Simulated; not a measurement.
# Structure of BaTe

BaTe (space group P6₃/mmc, No. 194), a = 5.881 Å and c = 6.884 Å. This is the relaxed structure, by PBEsol.

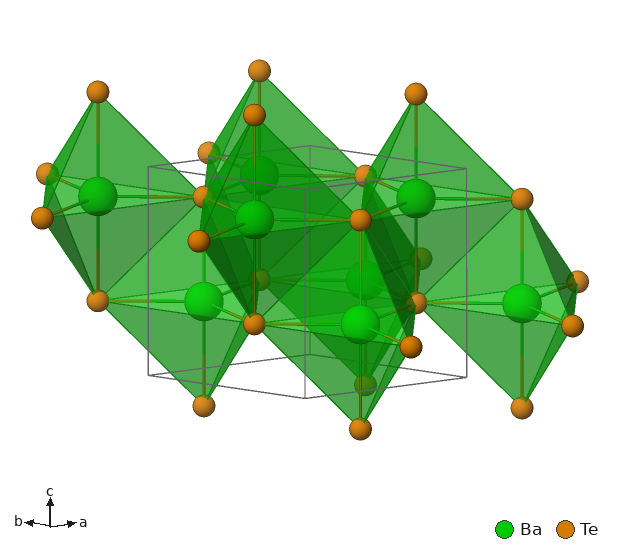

The Ba atoms sit inside the shaded polyhedra. The frame is the conventional cell. Atoms beyond the cell are drawn where they complete the neighbours of those inside.

Around each Ba lie five Te, at the corners of a trigonal bipyramid, 3.40–3.44 Å away. The BaTe₅ trigonal bipyramids share edges and corners with one another. Each Te is bound to five Ba. Taken together, the bonds run through the whole crystal in three dimensions.

The conventional cell holds 2 formula units in 206.2 Å³, which makes a density of 4.27 g/cm³. The structure was constructed for the calculation and doesn't come from an experiment.

Run time: 9.3 s on 4 threads of Arm Neoverse V2, shared host (cell relaxation, PBEsol, BaTe, 4 atoms, k-mesh 6×6×4, cutoff 420 eV).
